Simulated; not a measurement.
**C$_{3}$H$_{9}$Al···HCl: density, localisation and related maps**

```xyz
15

Al   -0.1572   -0.1471    0.0699
Cl    2.0987    0.4855   -1.3522
C     0.6661   -1.4884    1.2416
C    -1.2502   -0.7197   -1.4556
H     1.9765    1.6888   -0.9221
C    -0.2965    1.7169    0.6995
H     1.0479   -2.3501    0.6855
H    -0.0721   -1.8780    1.9528
H     1.4905   -1.0806    1.8340
H    -0.8432   -1.6061   -1.9519
H    -2.2609   -0.9845   -1.1225
H    -1.3623    0.0643   -2.2103
H    -0.4383    2.4350   -0.1157
H    -1.1680    1.8288    1.3555
H     0.5690    2.0350    1.2913
```

The product side of a reaction path; geometry: PBE0-D4/def2-TZVP.

All numbers below come from an electronic-structure code, RKS PBE0-D4/def2-TZVPP.

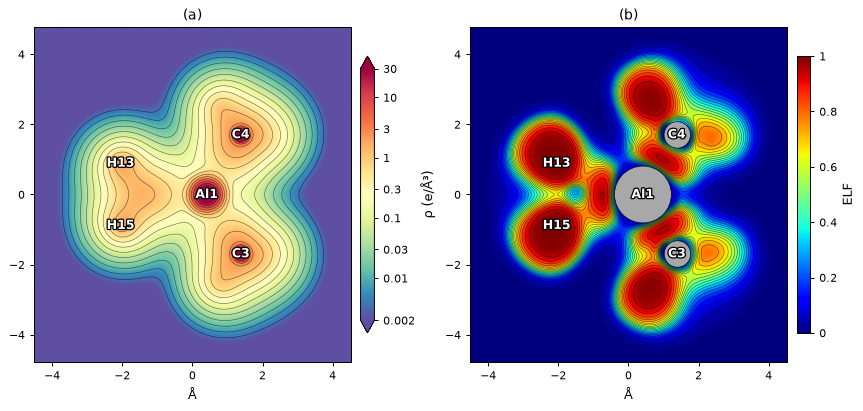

Figure 1. (a) total electron density; (b) electron localisation function on the plane of atoms C3, Al1 and C4. Grey discs cover the atomic cores in the ELF map.

Question: What do the fields say about this system?

Answer: Atoms in the plane: Al, C and H. C–Al (1.96 Å): ρ is about 0.71 e/Å³ halfway; the ELF peaks at about 0.95 between the atoms (a shared but strongly polarised pair).

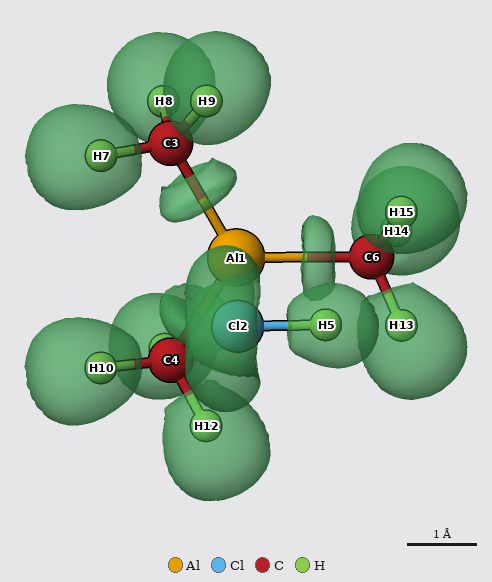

Figure 2. Isosurface of the ELF at 0.85 (green), seen at a tilt. Only the valence region is drawn (cores and ρ < 0.01 e/Å³ removed).

Question: Identify the bonds, lone pairs and shells in this picture.

Answer: The surface consists of three regions between bonded Al–C atoms (shared pairs), ten regions around hydrogen nuclei and one region wrapped around Cl (its valence shell). Along the contacts the grid gives the following. Al1···Cl2 (2.74 Å): the ELF peaks at about 0.90 in the valence shell of Cl, 0.9 Å from its nucleus, and is about 0.55 at the midpoint.

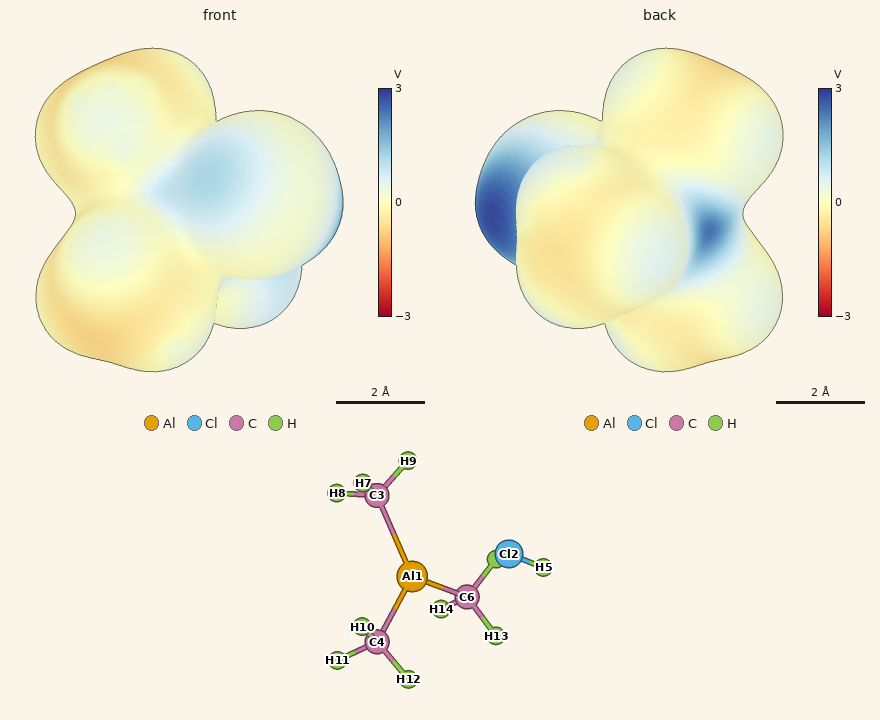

Figure 3. The electrostatic potential painted on the density surface at 0.002 e/bohr³, seen from the front and from behind; the colour scale runs from red (negative) to blue (positive). The bare structure is drawn below in the same view.

Question: Describe the electrostatic potential map.

Answer: The most negative region (about −0.7 V) lies over C3 and C4, the most positive (about +2.7 V) over H5. Cl2 shows a σ-hole: about +1.2 V at the tip opposite its bond, against about +0.1 V on its flanks.

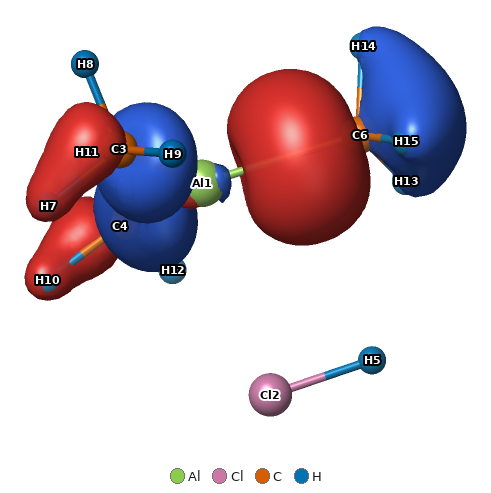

Figure 4. The HOMO−1 at ±0.15 Å⁻³ᐟ² (blue and red are the two phases), seen from one side.

Question: Describe this orbital and give its energy.

Answer: Its weight (Hirshfeld) is mainly on C6 (about 40 %), Al1 (about 20 %), C3 (about 10 %) and C4 (about 10 %). Its energy is −7.36 eV.

Timing: the PBE0-D4/def2-TZVPP run behind this (15 atoms in its input) took 2.4 s of wall time on 8 threads of AMD EPYC 7B13. Launch command: `dft run in.yaml --threads 8 --pin off --events-out ev --progress --plain --max-ram 19148MiB`. The host was shared, so the time is rough. The program was a development build.
